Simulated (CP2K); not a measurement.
**CH4ClFSi (SMILES FC([SiH3])Cl) at PM6**

Aim: the energy difference between two shapes of CH4ClFSi at PM6, from 2 runs. 

The results are computed with CP2K 2026.2.

4 further runs of the same task are left out: 3 that didn't finish, 1 set aside as unsound or not needed.

### 1 Starting point

CH4ClFSi: 8 atoms, total charge 0, spin state singlet. As SMILES, `FC([SiH3])Cl`. The shape is that of a GFN2-xTB optimisation.

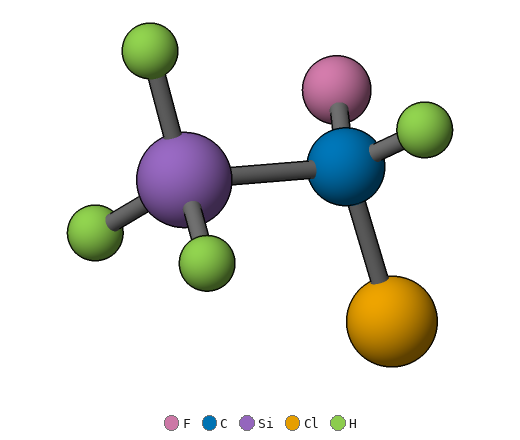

The structure, seen from a chosen angle (fluorine pink, carbon blue, silicon purple, chlorine amber, hydrogen green).

### 2 Energy and forces at PM6

mol.inp reads:

```
&GLOBAL
 PROJECT_NAME mol
 RUN_TYPE ENERGY_FORCE
 PRINT_LEVEL MEDIUM
&END GLOBAL

&FORCE_EVAL
 METHOD QUICKSTEP
 &DFT
  CHARGE 0
  MULTIPLICITY 1
  &QS
   METHOD PM6
   EPS_DEFAULT 1.0E-10
   &SE
    &COULOMB
     CUTOFF [angstrom] 50
     RC_RANGE [angstrom] 0
    &END COULOMB
    &EXCHANGE
     CUTOFF [angstrom] 50
     RC_RANGE [angstrom] 0
    &END EXCHANGE
   &END SE
  &END QS
  &POISSON
   PERIODIC NONE
   POISSON_SOLVER ANALYTIC
  &END POISSON
  ! SCF settings
  &SCF
   SCF_GUESS ATOMIC
   EPS_SCF 1.0E-06
   MAX_SCF 30
   &OT ON
    MINIMIZER DIIS
    PRECONDITIONER FULL_SINGLE_INVERSE
   &END OT
   &OUTER_SCF
    EPS_SCF 1.0E-06
    MAX_SCF 10
   &END OUTER_SCF
  &END SCF
  ! extra output
  &PRINT
   &MOMENTS
    PERIODIC F
    REFERENCE COM
    MAX_MOMENT 1
   &END MOMENTS
   &MO_CUBES
    NLUMO 3
    NHOMO -1
    WRITE_CUBE F
   &END MO_CUBES
   &HIRSHFELD OFF
   &END HIRSHFELD
  &END PRINT
 &END DFT
 &SUBSYS
  &CELL
   ABC [angstrom] 15.2 15.1 15.7
   PERIODIC NONE
  &END CELL
  &COORD
   SCALED T
   F    0.39397401   0.57955728   0.51152038
   C    0.46598914   0.54565662   0.47100892
   Si   0.53155428   0.46842682   0.54579745
   Cl   0.42871480   0.48249570   0.38177580
   H    0.50206414   0.60227848   0.44521847
   H    0.55869638   0.52282616   0.61822420
   H    0.60602599   0.43733675   0.49534331
   H    0.47156283   0.39772152   0.57070382
  &END COORD
 &END SUBSYS
 ! extra output
 &PRINT
  &FORCES ON
  &END FORCES
 &END PRINT
&END FORCE_EVAL
```

Started as:

```
OMP_NUM_THREADS=1 cp2k.psmp -i mol.inp -o mol.out
```

The log of the run:

```text
CP2K| version string:                                       CP2K version 2026.2
[...]
 GLOBAL| Method name                                                        CP2K
[...]
 GLOBAL| Run type                                                   ENERGY_FORCE
[...]
                             - Atoms:                                          8
[...]
                             - Spherical basis functions:                     30
[...]
 Number of electrons:                                                         26
[...]
     1 OT DIIS     0.80E-01    0.0     0.29369674       -32.1535582560 -3.22E+01
[...]
    14 OT DIIS     0.80E-01    0.0     0.00000090       -35.8443472329 -1.70E-10
  *** SCF run converged in    14 steps ***
  Core-core repulsion energy [eV]:                           1476.49780493396042
  Core Hamiltonian energy [eV]:                             -1569.99089177557858
  Two-electron integral energy [eV]:                        -1763.76240960124915
  Electronic energy [eV]:                                   -2451.87209657620315
  Total energy [eV]:                                         -975.37429164224284
  Atomic reference energy [eV]:                               972.90906423921683
  Heat of formation [kcal/mol]:                               -56.84949894816371
[...]
 SE_DIPOLE| Moment [Debye]         -2.21768737       0.14902029      -1.23330507
 SE_DIPOLE| Derivative [a.u.]       0.00000000       0.00000000       0.00000000
 *** WARNING in qs_scf_post_se.F:140 :: Printing of MO cube files not ***
 *** implemented for Semi-Empirical method.                           ***
 ENERGY| Total FORCE_EVAL ( QS ) energy [hartree]            -35.844347232973384
 FORCES| Atomic forces [hartree/bohr]
 FORCES|   Atom     x               y               z               |f|
 FORCES|      1 -3.12292417E-03  2.15478536E-03  1.33244140E-03   4.02133752E-03
 FORCES|      2  7.82930741E-04 -6.35630907E-03  1.14176891E-02   1.30911906E-02
 FORCES|      3 -8.92834784E-03  6.55110847E-03 -7.52070154E-03   1.33863128E-02
 FORCES|      4 -2.34578373E-03 -6.31229239E-03 -6.55163856E-03   9.39530225E-03
 FORCES|      5  6.60057151E-03  1.12817171E-02 -4.58292733E-03   1.38509172E-02
 FORCES|      6  3.20510947E-03  1.77235045E-03  4.67049850E-03   5.93527667E-03
 FORCES|      7  5.82252870E-03 -2.49277174E-03 -2.10778007E-03   6.67521447E-03
 FORCES|      8 -2.01408468E-03 -6.59858814E-03  3.34241849E-03   7.66613748E-03
 FORCES| Sum    -9.92261828E-16 -5.75928194E-16  3.53883589E-16
 FORCES| Total atomic force                                       1.20062917E-15
[...]
```

It took 0.82 s on 1 thread of Arm Neoverse N1, shared host; peak memory 0.14 GiB.

### 3 The distorted shape

run.inp reads:

```
&FORCE_EVAL
  METHOD QS
  &DFT
    CHARGE 0
    MULTIPLICITY 1
    # Quickstep
    &QS
      METHOD PM6
      EPS_DEFAULT 1.0E-10
      &SE
        &COULOMB
          CUTOFF [angstrom] 50
          RC_RANGE [angstrom] 0
        &END COULOMB
        &EXCHANGE
          CUTOFF [angstrom] 50
          RC_RANGE [angstrom] 0
        &END EXCHANGE
      &END SE
    &END QS
    &POISSON
      PERIODIC NONE
      POISSON_SOLVER ANALYTIC
    &END POISSON
    # SCF settings
    &SCF
      SCF_GUESS ATOMIC
      EPS_SCF 1.0E-06
      MAX_SCF 30
      &OT ON
        MINIMIZER DIIS
        PRECONDITIONER FULL_SINGLE_INVERSE
      &END OT
      &OUTER_SCF
        EPS_SCF 1.0E-06
        MAX_SCF 10
      &END OUTER_SCF
    &END SCF
    # extra output
    &PRINT
      &MOMENTS
        PERIODIC F
        REFERENCE COM
        MAX_MOMENT 1
      &END MOMENTS
      &MO_CUBES
        NLUMO 3
        NHOMO -1
        WRITE_CUBE F
      &END MO_CUBES
      &HIRSHFELD OFF
      &END HIRSHFELD
    &END PRINT
  &END DFT
  # structure
  &SUBSYS
    # vacuum box
    &CELL
      ABC [angstrom] 15.2 15.1 15.7
      PERIODIC NONE
    &END CELL
    &COORD
      SCALED T
      F    0.39389605   0.57926894   0.51031545
      C    0.46655164   0.54407874   0.47107908
      Si   0.53021395   0.46843715   0.54536990
      Cl   0.42819395   0.48114881   0.38277258
      H    0.50103757   0.60181238   0.44462634
      H    0.55850211   0.52139040   0.61722742
      H    0.60610395   0.43872748   0.49607111
      H    0.47238520   0.39818762   0.56907124
    &END COORD
  &END SUBSYS
  # extra output
  &PRINT
    &FORCES ON
    &END FORCES
  &END PRINT
&END FORCE_EVAL
&GLOBAL
  PROJECT run
  RUN_TYPE ENERGY_FORCE
  PRINT_LEVEL MEDIUM
&END GLOBAL
```

Started as:

```
OMP_NUM_THREADS=1 cp2k.psmp -i run.inp -o run.out
```

The log of the run:

```text
CP2K| version string:                                       CP2K version 2026.2
[...]
 GLOBAL| Method name                                                        CP2K
[...]
 GLOBAL| Run type                                                   ENERGY_FORCE
[...]
                             - Atoms:                                          8
[...]
                             - Spherical basis functions:                     30
[...]
 Number of electrons:                                                         26
[...]
     1 OT DIIS     0.80E-01    0.0     0.29371882       -32.1419649308 -3.21E+01
[...]
    15 OT DIIS     0.80E-01    0.0     0.00000052       -35.8432076748 -9.30E-11
  *** SCF run converged in    15 steps ***
  Core-core repulsion energy [eV]:                           1482.44110068867531
  Core Hamiltonian energy [eV]:                             -1570.50953132810764
  Two-electron integral energy [eV]:                        -1774.54970410010628
  Electronic energy [eV]:                                   -2457.78438337816078
  Total energy [eV]:                                         -975.34328268948536
  Atomic reference energy [eV]:                               972.90906423921683
  Heat of formation [kcal/mol]:                               -56.13441545322918
[...]
 SE_DIPOLE| Moment [Debye]         -2.05635280       0.10477474      -1.09907971
 SE_DIPOLE| Derivative [a.u.]       0.00000000       0.00000000       0.00000000
 *** WARNING in qs_scf_post_se.F:140 :: Printing of MO cube files not ***
 *** implemented for Semi-Empirical method.                           ***
 ENERGY| Total FORCE_EVAL ( QS ) energy [hartree]            -35.843207674821606
 FORCES| Atomic forces [hartree/bohr]
 FORCES|   Atom     x               y               z               |f|
 FORCES|      1 -2.36635041E-03  1.36719892E-03  3.72997059E-03   4.62401641E-03
 FORCES|      2 -8.65210028E-03  6.91892608E-03  6.01579589E-03   1.26063546E-02
 FORCES|      3  4.52700003E-03  4.80510431E-03 -6.86582190E-03   9.52482373E-03
 FORCES|      4 -2.34663683E-03 -9.74684989E-03 -1.05902771E-02   1.45829268E-02
 FORCES|      5  8.67159633E-03  9.02170951E-03 -4.27528425E-03   1.32236864E-02
 FORCES|      6  3.08286108E-03  4.49685065E-03  8.65456173E-03   1.02287407E-02
 FORCES|      7  5.27943659E-03 -3.13857915E-03 -2.73131273E-03   6.72184491E-03
 FORCES|      8 -8.19580652E-03 -1.37243604E-02  6.06236773E-03   1.70962457E-02
 FORCES| Sum    -4.85722573E-17  2.77555756E-16 -2.32452946E-16
 FORCES| Total atomic force                                       3.65281856E-16
[...]
```

It took 0.82 s on 1 thread of Arm Neoverse N1, shared host; peak memory 0.14 GiB.

### 4 Outcome

Level: PM6.

| quantity | value |
| --- | --- |
| first shape: total energy | -35.84435 Eh |
| first shape: dipole moment | 2.54 D |
| first shape: heat of formation at this unrelaxed shape | -56.8 kcal/mol |
| first shape: largest force on an atom | 0.712 eV/Å |
| distorted shape: total energy | -35.84321 Eh |
| distorted shape: dipole moment | 2.33 D |
| distorted shape: heat of formation at this unrelaxed shape | -56.1 kcal/mol |
| distorted shape: largest force on an atom | 0.879 eV/Å |
| energy change with the atoms displaced | 0.031 eV |

**Reading.** With the atoms displaced the energy rises by 0.03 eV (0.7 kcal/mol). The first shape isn't relaxed at this level, so the change isn't measured from a minimum. The largest force (first shape) is 0.71 eV/Å: the shape isn't a stationary point for this species at this level.
